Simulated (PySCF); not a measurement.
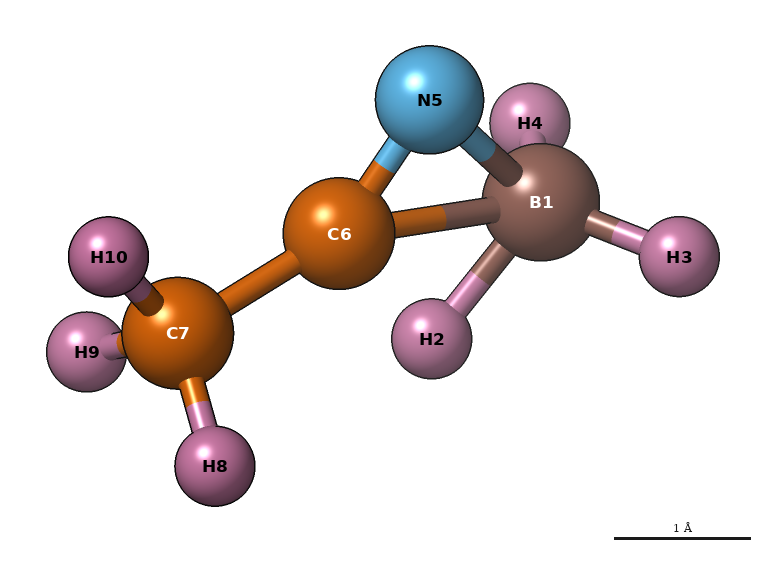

The picture comes from a calculation with PySCF.

Orthographic view with a scale bar. Geometry: start.

Give an XYZ file in the frame of the picture: x to the right, y up, z towards the viewer, origin at the mean of the atomic positions.

```xyz
10
C2H6BN
B    1.38   0.47  -0.74
H    0.58  -0.54  -0.81
H    2.40   0.07  -0.32
H    1.30   1.06  -1.76
N    0.56   1.23   0.41
C   -0.11   0.24   0.25
C   -1.30  -0.49   0.66
H   -1.03  -1.48   1.05
H   -1.97  -0.63  -0.19
H   -1.81   0.07   1.44
```

Timing: the PBE0-D4/def2-SVP run behind this (10 atoms in its input) took 64 s of wall time on 4 threads of Intel Xeon at 2.6 GHz. The host was shared with other jobs, which can slow a run.
